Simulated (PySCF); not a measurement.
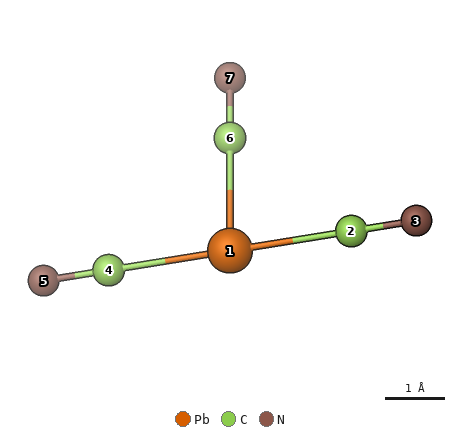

Starting structure of PbC3N3 (charge +1). A ball-and-stick model, seen at a tilt.

Method: RKS r2SCAN, Pb def2-SVP with ECP60, C def2-SVP, N def2-SVP; non-relativistic Hamiltonian with scalar-relativistic core potentials; density fitting (PySCF 2.14.0).

Input file:
```
mol = gto.M(atom='''
Pb    -0.25596     0.00000     0.00000
C     -0.25596     0.00000     2.18500
N     -0.25596     0.00000     3.35500
C     -0.25596    -0.00000    -2.18500
N     -0.25596    -0.00000    -3.35500
C      1.92904     0.00000     0.00000
N      3.09904     0.00000     0.00000''',
    basis={'Pb': 'def2-SVP', 'C': 'def2-SVP', 'N': 'def2-SVP'},
    ecp={'Pb': 'def2-SVP'},
    charge=1, spin=0)
mf = dft.RKS(mol, xc='R2SCAN')
mf.grids.atom_grid = (50, 194)  # f atoms: at least (60, 302), unpruned
mf = mf.density_fit()  # Pb def2-universal-JKFIT, C def2-universal-JKFIT, N def2-universal-JKFIT
mf.conv_tol = 1e-08; mf.max_cycle = 55
mf.kernel(dm0)
# quasi-Newton relaxation in Cartesian coordinates to a largest gradient under 0.00045 Eh/bohr, steps kept in the point group
```

Launched with:
```bash
OMP_NUM_THREADS=2 python run.py
```

> What does the optimiser find from here?

The largest moves after the best rigid fit, 1.00 Å, are those of N3 and N5. By element the largest moves are N 1.00 Å, Pb 0.80 Å, C 0.74 Å. Among the contacts that change: Pb1–C2 2.185 → 2.132 Å. Among the angles between lasting bonds that change: C2–Pb1–C4 180.0° → 119.7°, C2–Pb1–C6 90.0° → 120.1°. After 17 geometry steps the energy has fallen by 24.0 kcal/mol. The largest force component goes from 1.8 to 0.005 eV/Å. Cost: 85 s on 2 threads of Arm Neoverse V2 (shared host), peak memory 0.72 GiB.

Step by step:

```csv
step,"E − E(0), kcal/mol","largest force component, eV/Å"
0,0.00,1.8366
1,-7.28,1.3362
2,-15.87,0.9286
3,-19.11,0.7596
4,-20.65,0.7487
5,-21.65,0.3931
6,-22.15,1.4323
7,-22.60,0.7317
8,-23.18,0.8591
9,-23.55,0.4021
10,-23.75,0.6629
11,-23.75,0.8192
12,-23.99,0.2593
13,-24.01,0.0991
14,-24.03,0.0703
15,-24.04,0.1003
16,-24.05,0.0364
17,-24.05,0.0050
```

The structure at the end:

```xyz
7

Pb    0.5401    0.0000    0.0000
C    -0.5308    0.0000    1.8438
N    -1.1213    0.0000    2.8517
C    -0.5308    0.0000   -1.8438
N    -1.1213    0.0000   -2.8517
C     2.6722    0.0000    0.0000
N     3.8403    0.0000    0.0000
```

After the run, drawn alike:

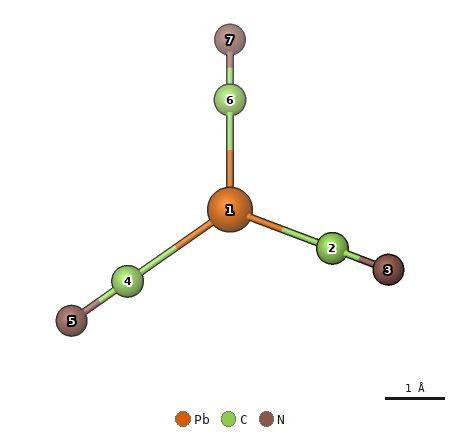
